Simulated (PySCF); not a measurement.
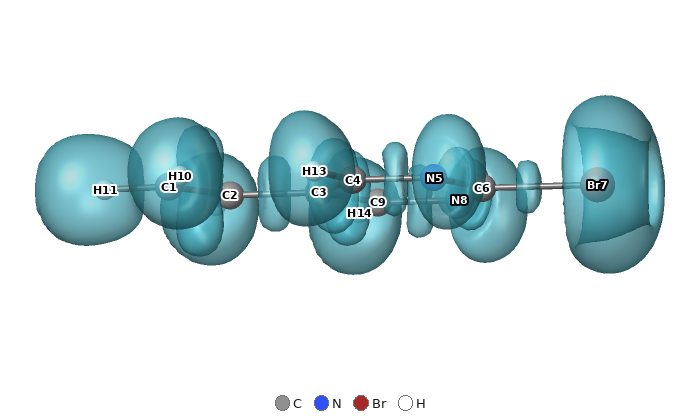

Figure 1: C$_{6}$H$_{5}$BrN$_{2}$ (SMILES C=Cc1cnc(Br)nc1). Isosurface of the electron localisation function at 0.8 (cyan), seen from one side. Only the valence region is drawn (cores and ρ < 0.01 e/Å³ removed).

Geometry: GFN2-xTB.

Method: wB97X-D/def2-SVPD, SCF density, gas phase (PySCF).

```xyz
14

C     2.5317    0.2307    0.4550
C     1.5950   -0.0175   -0.4529
C     0.1616   -0.0389   -0.2148
C    -0.4477    0.2036    1.0226
N    -1.7558    0.1727    1.1868
C    -2.4784   -0.1002    0.1210
Br   -4.3420   -0.1426    0.3626
N    -2.0380   -0.3464   -1.0940
C    -0.7298   -0.3156   -1.2591
H     2.3039    0.4459    1.4850
H     3.5752    0.2264    0.1918
H     1.8817   -0.2283   -1.4757
H     0.1223    0.4297    1.9129
H    -0.3803   -0.5200   -2.2634
```

Where are the electrons localised?

The ELF exceeds this value in one region between bonded Br–C atoms (shared pairs), four regions between bonded C–C atoms (shared pairs), four regions between bonded C–N atoms (shared pairs), five regions around hydrogen nuclei, one ring or bowl of non-bonding electrons around Br and two lobes on N, pointing away from the bonds (lone pairs).

Values along some short contacts:
C–N (1.32 Å): the ELF peaks at about 0.90 between the atoms, as expected for localised, covalent bonding. C–C (1.33 Å): the ELF peaks at about 0.95 between the atoms; a short, multiple covalent bond.

The TDDFT wB97X-D/def2-SVPD run behind this (14 atoms in its input) took 74 s of wall time on one thread of Arm Neoverse V1, with a peak memory of 1.1 GiB. The host was shared, so the time is rough.
